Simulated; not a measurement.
```yaml
atoms:
  - { symbol: Si, position_ang: [-0.6216, -0.0590, 0.9628] }
  - { symbol: O, position_ang: [1.1213, -2.0714, -0.8964] }
  - { symbol: O, position_ang: [-0.2846, 0.3803, -0.6290] }
  - { symbol: Si, position_ang: [-0.7274, 1.5554, -1.7246] }
  - { symbol: H, position_ang: [-1.4504, -1.3014, 0.9304] }
  - { symbol: H, position_ang: [-1.4480, 1.0401, 1.5559] }
  - { symbol: H, position_ang: [0.7892, -1.1845, -1.1031] }
  - { symbol: C, position_ang: [0.9666, -0.3156, 1.8914] }
  - { symbol: H, position_ang: [0.3521, -2.6304, -1.0469] }
  - { symbol: H, position_ang: [-1.4408, 2.6669, -1.0222] }
  - { symbol: H, position_ang: [0.5022, 2.0820, -2.3847] }
  - { symbol: H, position_ang: [-1.6297, 0.9639, -2.7582] }
  - { symbol: H, position_ang: [1.5404, -1.1025, 1.3789] }
  - { symbol: H, position_ang: [0.7657, -0.6318, 2.9270] }
  - { symbol: H, position_ang: [1.5652, 0.6076, 1.9188] }
```

Theory: RKS PBE0-D4/def2-SVP.

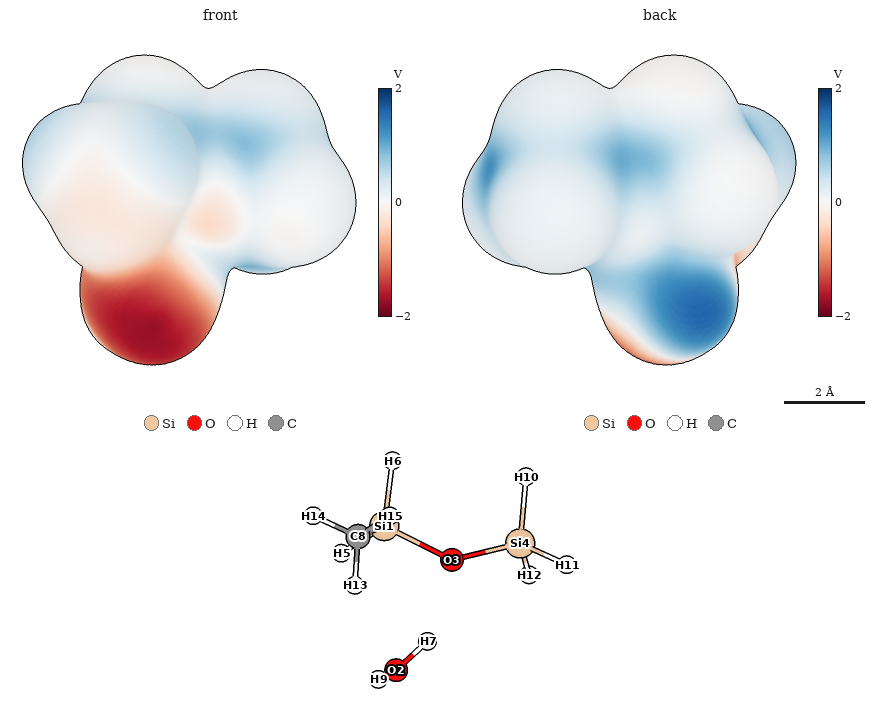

CH8OSi2···H2O. The molecular electrostatic potential painted on the density surface at 0.001 e/bohr³, seen from the front and from behind; red is negative and blue positive. The bare structure is drawn below in the same view.

Which sites attract a positive test charge, and which a negative one?

Answer. A positive charge is drawn to the negative regions and a negative charge to the positive ones. The most negative region (about −1.7 V, or −39 kcal/mol for a unit charge) lies over O2, the most positive (about +1.5 V, or +35 kcal/mol for a unit charge) over H9. O2 is a likely acceptor of a hydrogen bond.

The PBE0-D4/def2-SVP relaxation behind this (15 atoms in its input) took 71 s on 4 threads of Arm Neoverse N1, with a peak memory of 0.32 GiB. The command was `dft run input.yaml --threads 4 --pin off --max-ram 5120MiB --backend cpu --events-out ev --progress --plain --runs-dir out`. The host was shared, so the time is rough. The program was a development build.
